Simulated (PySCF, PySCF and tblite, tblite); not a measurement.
# C₆H₁₁NO: a path driven as rotation about a bond, and NMR exchange

Aim: the barrier and rate of rotation about a bond in C₆H₁₁NO (`CN/C(C)=C/C(C)=O`), and what it does to NMR lines.

Computed with tblite 0.8.0 (tight binding) and PySCF 2.14.0 (DFT, with response routines of our own); each step states its level. Atoms count from 0 throughout.

## (1) The molecule as given

19 atoms, charge 0, multiplicity 1; geometry from: force field or distance geometry start.

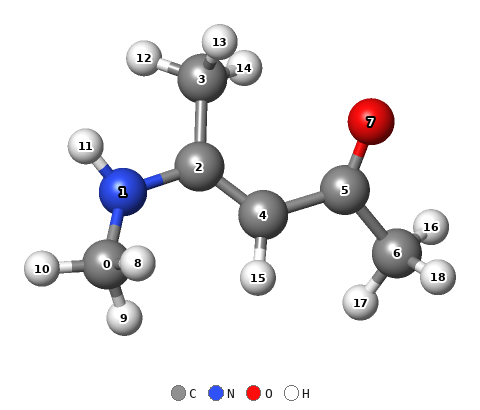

The starting geometry (carbon grey, nitrogen blue, oxygen red, hydrogen white), atoms numbered.

## (2) GFN2-xTB relaxation, start minimum

Job settings and geometry (Å):

```
{"job": {"xc": "GFN2-xTB", "basis": "xTB", "kind": "relax"}, "charge": 0, "multiplicity": 1}
C     -2.566300    -0.948300     0.081700
N     -1.901200     0.237100    -0.428900
C     -0.544600     0.551200    -0.219900
C     -0.207700     2.012000    -0.504500
C      0.379000    -0.347900     0.145600
C      1.816100    -0.050800     0.383500
C      2.788700    -1.178900     0.154900
O      2.210900     1.046300     0.801500
H     -2.533200    -0.981500     1.177000
H     -2.135100    -1.860900    -0.318200
H     -3.628100    -0.923500    -0.225600
H     -2.501800     1.051500    -0.460200
H     -0.900900     2.438800    -1.220700
H     -0.278800     2.590500     0.422200
H      0.791100     2.131700    -0.918400
H      0.112800    -1.387800     0.277200
H      3.694400    -0.788100    -0.311200
H      2.358400    -1.941200    -0.508100
H      3.036600    -1.640900     1.123000
```

Launch:

```console
$ OMP_NUM_THREADS=1 python ens_run.py task.json out
```

One launch serves the whole session.

Standard output:

```text
step      E/eV     max force
  0    -691.53764    1.617
  1    -691.58223    1.671
  2    -691.61465    0.357
  3    -691.62806    0.362
  4    -691.64614    0.359
  5    -691.65566    0.196
  6    -691.66312    0.197
  7    -691.67062    0.218
  8    -691.67581    0.170
  9    -691.67984    0.168
 10    -691.68396    0.214
 11    -691.68807    0.207
 12    -691.69127    0.129
 13    -691.69354    0.114
 14    -691.69577    0.122
 15    -691.69876    0.160
 16    -691.70198    0.171
 17    -691.70465    0.136
 18    -691.70701    0.135
 19    -691.70981    0.180
 20    -691.71371    0.205
 21    -691.71913    0.258
 22    -691.72590    0.253
 23    -691.73301    0.191
 24    -691.73826    0.173
 25    -691.74158    0.128
 26    -691.74490    0.130
 27    -691.74877    0.192
 28    -691.75172    0.461
 29    -691.75604    0.184
 30    -691.75999    0.135
 31    -691.76548    0.136
 32    -691.76949    0.172
 33    -691.77392    0.178
 34    -691.77674    0.095
 35    -691.77813    0.176
 36    -691.77892    0.076
 37    -691.77982    0.065
 38    -691.78072    0.050
 39    -691.78127    0.071
 40    -691.78201    0.068
 41    -691.78263    0.066
 42    -691.78319    0.061
 43    -691.78375    0.060
 44    -691.78439    0.083
 45    -691.78507    0.074
 46    -691.78581    0.062
 47    -691.78656    0.065
 48    -691.78730    0.076
 49    -691.78806    0.083
 50    -691.78893    0.079
 51    -691.78997    0.079
 52    -691.79103    0.074
 53    -691.79184    0.053
 54    -691.79235    0.041
 55    -691.79265    0.037
 56    -691.79283    0.034
 57    -691.79297    0.032
 58    -691.79309    0.029
 59    -691.79321    0.026
 60    -691.79333    0.030
 61    -691.79342    0.028
 62    -691.79348    0.022
 63    -691.79355    0.023
 64    -691.79362    0.020
 65    -691.79371    0.021
 66    -691.79379    0.023
 67    -691.79387    0.023
 68    -691.79395    0.023
 69    -691.79406    0.028
 70    -691.79419    0.029
 71    -691.79433    0.026
 72    -691.79443    0.024
 73    -691.79451    0.026
 74    -691.79458    0.027
 75    -691.79467    0.028
 76    -691.79477    0.022
 77    -691.79487    0.023
 78    -691.79497    0.031
 79    -691.79509    0.030
 80    -691.79521    0.023
 81    -691.79531    0.022
 82    -691.79540    0.020
 83    -691.79549    0.021
 84    -691.79557    0.024
 85    -691.79566    0.023
 86    -691.79574    0.019
 87    -691.79581    0.020
 88    -691.79588    0.018
 89    -691.79594    0.017
 90    -691.79600    0.028
 91    -691.79605    0.023
 92    -691.79614    0.020
 93    -691.79620    0.025
 94    -691.79628    0.029
 95    -691.79635    0.025
 96    -691.79642    0.023
 97    -691.79649    0.025
 98    -691.79659    0.027
 99    -691.79672    0.039
100    -691.79687    0.033
101    -691.79703    0.027
102    -691.79717    0.029
103    -691.79726    0.029
104    -691.79733    0.022
105    -691.79739    0.014
106    -691.79743    0.012
107    -691.79745    0.012
108    -691.79746    0.012
109    -691.79748    0.010
110    -691.79750    0.008
111    -691.79752    0.010
112    -691.79754    0.012
113    -691.79757    0.013
114    -691.79760    0.009
115    -691.79762    0.008
116    -691.79764    0.007
117    -691.79765    0.007
118    -691.79766    0.008
119    -691.79767    0.009
120    -691.79768    0.009
121    -691.79770    0.009
122    -691.79771    0.008
123    -691.79772    0.008
124    -691.79773    0.008
125    -691.79774    0.008
126    -691.79775    0.009
127    -691.79777    0.012
128    -691.79779    0.012
129    -691.79781    0.010
130    -691.79783    0.011
131    -691.79786    0.013
132    -691.79789    0.018
133    -691.79794    0.021
134    -691.79801    0.018
135    -691.79809    0.019
136    -691.79816    0.026
137    -691.79822    0.024
138    -691.79828    0.020
139    -691.79833    0.015
140    -691.79837    0.013
141    -691.79841    0.016
142    -691.79844    0.013
143    -691.79846    0.009
144    -691.79847    0.008
145    -691.79848    0.008
146    -691.79849    0.008
147    -691.79851    0.007
148    -691.79851    0.005
149    -691.79852    0.006
150    -691.79853    0.006
151    -691.79853    0.007
152    -691.79855    0.006
153    -691.79856    0.007
154    -691.79857    0.007
155    -691.79858    0.008
156    -691.79860    0.010
157    -691.79862    0.009
158    -691.79865    0.012
159    -691.79869    0.019
160    -691.79872    0.017
161    -691.79877    0.015
162    -691.79880    0.015
163    -691.79883    0.013
164    -691.79886    0.014
165    -691.79889    0.011
166    -691.79892    0.015
167    -691.79895    0.013
168    -691.79896    0.008
169    -691.79897    0.005
170    -691.79898    0.006
171    -691.79899    0.005
172    -691.79899    0.005
173    -691.79900    0.004
174    -691.79900    0.003
175    -691.79900    0.004
176    -691.79900    0.002
```

The energy fell by 0.261 eV, and the atoms moved 0.41 Å (root mean square).

## (3) Relaxed scan, rotation

Job settings and geometry (Å):

```
{"job": {"xc": "GFN2-xTB", "basis": "xTB", "coordinate": [["t", [1, 2, 4, 5], 0.25], ["t", [1, 2, 4, 15], 0.25], ["t", [3, 2, 4, 5], 0.25], ["t", [3, 2, 4, 15], 0.25]], "kind": "drive"}, "charge": 0, "multiplicity": 1}
C     -2.407372    -0.982840     0.097689
N     -1.877548     0.331727    -0.151555
C     -0.560592     0.654656    -0.167457
C     -0.297782     2.104079    -0.425889
C      0.417772    -0.269736     0.028600
C      1.840477    -0.029305     0.019713
C      2.665190    -1.281329     0.269574
O      2.390442     1.046253    -0.163884
H     -2.125252    -1.340628     1.092491
H     -2.037915    -1.696709    -0.643326
H     -3.492108    -0.948012     0.034904
H     -2.535430     1.083278    -0.271494
H     -0.723115     2.396023    -1.385583
H     -0.757453     2.712728     0.352373
H      0.771699     2.287668    -0.437404
H      0.131597    -1.294278     0.211092
H      3.722986    -1.032998     0.256917
H      2.458583    -2.020989    -0.501316
H      2.406017    -1.710338     1.235307
```

Standard output:

```text
point  coordinate     E/eV
  0    103.800     -691.75781
  1    117.800     -691.61626
  2    131.800     -691.36506
  3    146.000     -691.00988
  4    160.900     -690.58328
  5    180.600     -690.21584
  6    198.700     -690.68873
  7    213.000     -691.10062
  8    227.000     -691.40835
  9    240.700     -691.58576
 10    254.800     -691.64971
 11    269.200     -691.65710
```

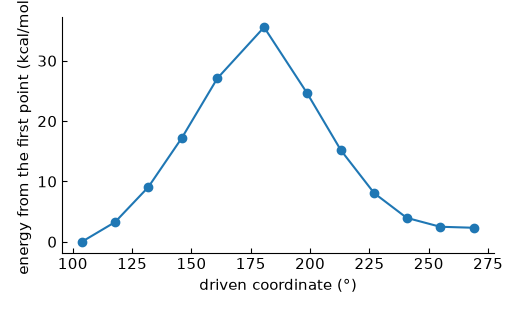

Energy along the scan.

## (4) Nudged elastic band, leg 1

Changed since step 3:

```diff
@@ -1,2 +1,2 @@
-{"job": {"xc": "GFN2-xTB", "basis": "xTB", "coordinate": [["t", [1, 2, 4, 5], 0.25], ["t", [1, 2, 4, 15], 0.25], ["t", [3, 2, 4, 5], 0.25], ["t", [3, 2, 4, 15], 0.25]], "kind": "drive"}, "charge": 0, "multiplicity": 1}
+{"job": {"xc": "GFN2-xTB", "basis": "xTB", "kind": "neb"}, "charge": 0, "multiplicity": 1}
 C     -2.407372    -0.982840     0.097689
```

Standard output:

```text
image   E - E0 / eV
  0       0.0000
  1       0.0808
  2       0.5948
  3       1.6111
  4       0.4232
  5       0.1546
  6       0.1219
```

The run did not converge, so its numbers are no properties of the molecule.

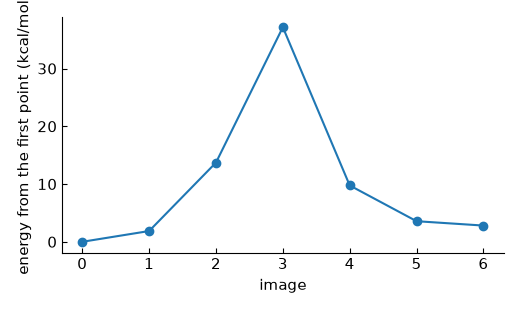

Energy along the band.

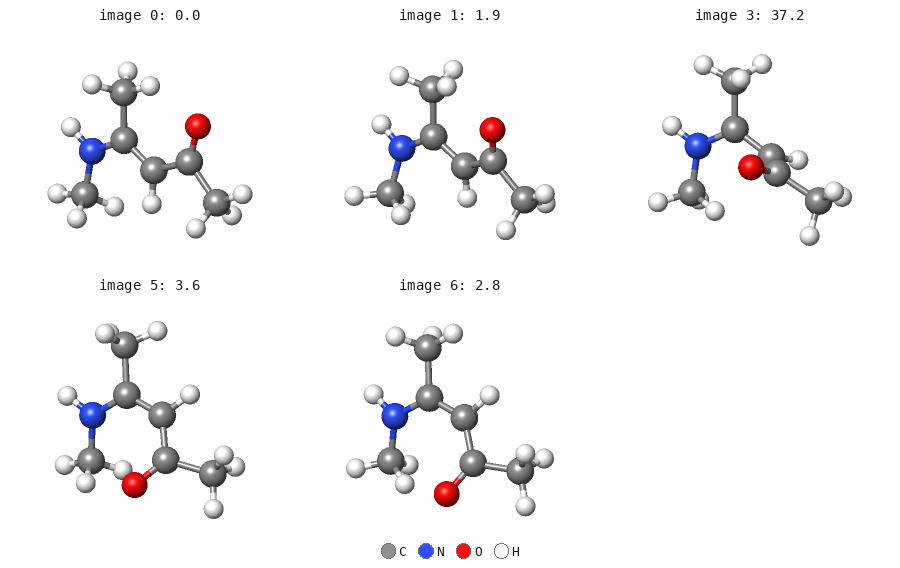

Images along the band, with energies in kcal/mol.

## (5) Saddle search, leg 1

Job settings and geometry (Å):

```
{"job": {"xc": "GFN2-xTB", "basis": "xTB", "kind": "saddle"}, "charge": 0, "multiplicity": 1}
C     -2.092720    -0.891081     0.543630
N     -1.761112     0.389492    -0.022477
C     -0.584077     0.708287    -0.518192
C     -0.383266     2.142412    -0.863826
C      0.498684    -0.224553    -0.536828
C      1.376453    -0.356820     0.540032
C      2.495469    -1.379879     0.346180
O      1.308632     0.267227     1.611485
H     -1.173572    -1.474184     0.589896
H     -2.835793    -1.399649    -0.073479
H     -2.489527    -0.755903     1.548173
H     -2.462346     1.114442     0.085280
H      0.187618     2.250317    -1.786029
H     -1.316076     2.702421    -0.940373
H      0.221582     2.556435    -0.050666
H      0.694448    -0.763081    -1.445905
H      3.444133    -0.920360     0.616452
H      2.542959    -1.753400    -0.672385
H      2.328512    -2.212123     1.029032
```

Standard output:

```text
step      E/eV     max force
  0    -690.21584   0.2153
  1    -690.21664   0.0813
  2    -690.21507   0.2910
  3    -690.21787   0.0318
  4    -690.21878   0.0669
  5    -690.21841   0.0131
  6    -690.21897   0.0130
  7    -690.21944   0.0429
  8    -690.21924   0.0075
  9    -690.21953   0.0136
 10    -690.21975   0.0172
 11    -690.21990   0.0115
 12    -690.21999   0.0337
 13    -690.21996   0.0051
 14    -690.22003   0.0110
 15    -690.22009   0.0130
 16    -690.22015   0.0073
 17    -690.22022   0.0203
 18    -690.22029   0.0253
 19    -690.22036   0.0244
 20    -690.22042   0.0186
 21    -690.22049   0.0251
 22    -690.22053   0.0064
 23    -690.22056   0.0260
 24    -690.22058   0.0030
lowest wavenumbers (cm-1): -835.4 15.4 92.0 95.4 129.8 145.2
```

Point group C1; 1 imaginary mode, 835i cm⁻¹, carried by H15. Steps downhill from it reached both ends.

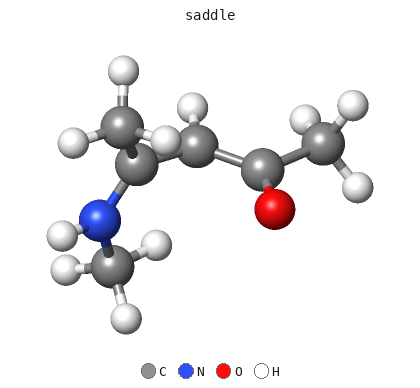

The saddle point.

## (6) Shieldings, start: PBE0/pcSseg-1

Job settings and geometry (Å):

```
{"job": {"kind": "nmr", "xc": "PBE0", "basis": "pcSseg-1", "pop": false}, "charge": 0, "multiplicity": 1}
C     -2.407372    -0.982840     0.097689
N     -1.877548     0.331727    -0.151555
C     -0.560592     0.654656    -0.167457
C     -0.297782     2.104079    -0.425889
C      0.417772    -0.269736     0.028600
C      1.840477    -0.029305     0.019713
C      2.665190    -1.281329     0.269574
O      2.390442     1.046253    -0.163884
H     -2.125252    -1.340628     1.092491
H     -2.037915    -1.696709    -0.643326
H     -3.492108    -0.948012     0.034904
H     -2.535430     1.083278    -0.271494
H     -0.723115     2.396023    -1.385583
H     -0.757453     2.712728     0.352373
H      0.771699     2.287668    -0.437404
H      0.131597    -1.294278     0.211092
H      3.722986    -1.032998     0.256917
H      2.458583    -2.020989    -0.501316
H      2.406017    -1.710338     1.235307
```

Standard output:

```text
coarse grid: 15488 points
cycle   1  E = -364.5424854315  dE =  1.137e+00  |g| = 8.484e-01  |ddm| = 3.868e+00
cycle   2  E = -364.0078640331  dE =  5.346e-01  |g| = 1.775e+00  |ddm| = 3.779e+00
cycle   3  E = -364.6888583375  dE = -6.810e-01  |g| = 2.327e-01  |ddm| = 3.167e+00
cycle   4  E = -364.7006740505  dE = -1.182e-02  |g| = 8.272e-02  |ddm| = 2.863e-01
cycle   5  E = -364.7022144120  dE = -1.540e-03  |g| = 1.414e-02  |ddm| = 8.197e-02
cycle   6  E = -364.7022497182  dE = -3.531e-05  |g| = 7.680e-03  |ddm| = 1.629e-02
cycle   7  E = -364.7022620851  dE = -1.237e-05  |g| = 2.383e-03  |ddm| = 8.579e-03
cycle   8  E = -364.7022633445  dE = -1.259e-06  |g| = 8.634e-04  |ddm| = 3.248e-03
final grid: 148544 points
cycle   9  E = -364.7594164225  dE = -4.044e-05  |g| = 1.301e-02  |ddm| = 4.639e-02
cycle  10  E = -364.7593440843  dE =  7.234e-05  |g| = 2.336e-02  |ddm| = 3.164e-02
cycle  11  E = -364.7594504356  dE = -1.064e-04  |g| = 3.244e-03  |ddm| = 2.399e-02
cycle  12  E = -364.7594526136  dE = -2.178e-06  |g| = 1.818e-04  |ddm| = 3.383e-03
cycle  13  E = -364.7594526182  dE = -4.592e-09  |g| = 1.316e-04  |ddm| = 3.685e-04
cycle  14  E = -364.7594526221  dE = -3.875e-09  |g| = 3.743e-05  |ddm| = 1.474e-04
cycle  15  E = -364.7594526224  dE = -3.110e-10  |g| = 1.085e-05  |ddm| = 4.366e-05
converged SCF energy = -364.7594526224

GIAO shielding tensors (ppm)
atom      isotropic    diamagn.    paramagn.     s11        s22        s33       span
  0 C      155.873     245.734     -89.861    131.589    151.694    184.335     52.745
  1 N      165.018     328.492    -163.474    110.305    163.646    221.104    110.800
  2 C       24.583     256.963    -232.380    -68.373      1.774    140.347    208.720
  3 C      171.116     249.263     -78.147    154.988    165.939    192.419     37.431
  4 C       92.435     262.763    -170.328     13.582    107.221    156.502    142.921
  5 C       -9.909     244.861    -254.769    -93.482    -39.009    102.765    196.248
  6 C      152.174     252.151     -99.977    124.402    141.529    190.592     66.190
  7 O     -228.700     402.763    -631.462   -731.697   -310.940    356.538   1088.236
  8 H       28.860      30.404      -1.544     25.066     26.399     35.116     10.051
  9 H       28.817      30.427      -1.610     25.113     26.416     34.922      9.808
 10 H       28.892      27.904       0.988     24.382     27.353     34.941     10.560
 11 H       28.451      35.111      -6.660     20.217     30.469     34.666     14.449
 12 H       30.443      30.007       0.436     26.389     28.641     36.298      9.909
 13 H       30.466      30.112       0.354     26.435     28.640     36.324      9.888
 14 H       26.101      30.287      -4.186     17.976     26.076     34.251     16.275
 15 H       26.804      38.131     -11.327     22.921     23.656     33.835     10.915
 16 H       29.970      28.306       1.664     26.751     28.308     34.850      8.099
 17 H       29.385      29.932      -0.546     26.090     29.396     32.670      6.580
 18 H       29.392      30.025      -0.633     26.087     29.437     32.653      6.566
```

It took 21 s on 1 thread of Intel Xeon Platinum 8488C, shared host; peak memory 0.91 GiB.

Key values: HOMO -6.14 eV, LUMO -0.51 eV; dipole 5.24 D.

(Continued in part 2 of 3.)
